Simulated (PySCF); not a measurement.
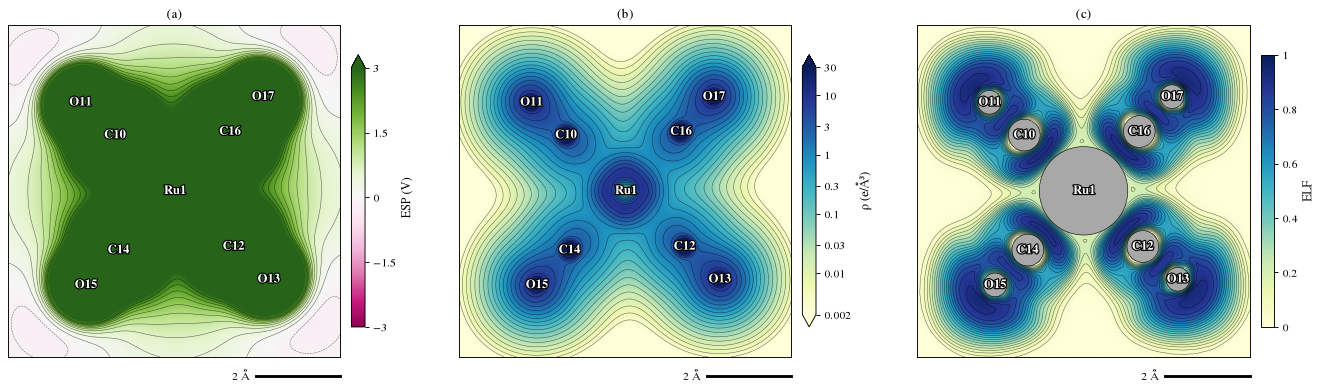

Figure 1: C4H6O4RuSi2 (SMILES [O+]#[C-]->[Ru]([SiH3])([SiH3])(<-[C-]#[O+])(<-[C-]#[O+])<-[C-]#[O+]). (a) electrostatic potential; (b) electron density; (c) ELF on the plane of atoms C10, Ru1 and C14. Grey discs cover the atomic cores in the ELF map.

Geometry: PBE0-D3(BJ)/def2-SVP; core potentials replace the inner electrons of Ru.

Level of theory: CAM-B3LYP/def2-SVPD, SCF density, gas phase, scalar-relativistic core potentials on the heavy atoms in PySCF.

```xyz
17

Ru   -0.0025   -0.0036    0.0033
Si   -0.0125   -0.0109    2.4907
H    -1.3850   -0.2179    3.0562
H     0.4948    1.2775    3.0646
H     0.8501   -1.0986    3.0566
Si    0.0104    0.0167   -2.4838
H    -0.3171   -1.3238   -3.0687
H     1.3426    0.4149   -3.0436
H    -0.9914    0.9812   -3.0443
C     1.9317   -0.0208    0.0175
O     3.0699   -0.0307    0.0209
C    -1.9368    0.0116   -0.0227
O    -3.0750    0.0191   -0.0347
C     0.0145    1.9306    0.0100
O     0.0249    3.0686    0.0184
C    -0.0194   -1.9381    0.0090
O    -0.0277   -3.0763    0.0109
```

Q: Describe what can be read from this map.

A: Atoms in the plane: Ru, C and O.
C–O (1.14 Å): ρ at the midpoint is about 4 e/Å³; the ELF peaks at about 0.85 between the atoms; a multiple bond.
C–Ru (1.93 Å): the density is about 0.95 e/Å³ at the midpoint; the ELF peaks at about 0.90 in the valence shell of C, 0.6 Å from its nucleus, and is about 0.20 at the midpoint.
The ELF also peaks beside O15, O13, O11 and O17, away from the bonds: lone-pair regions.
The potential has no marked negative region in this plane.

Cost: the TDDFT CAM-B3LYP/def2-SVPD run behind this (17 atoms in its input) took 3.1 min on one thread of AMD EPYC 7R43, with a peak memory of 1.9 GiB. The host was shared with other jobs, which can slow a run.
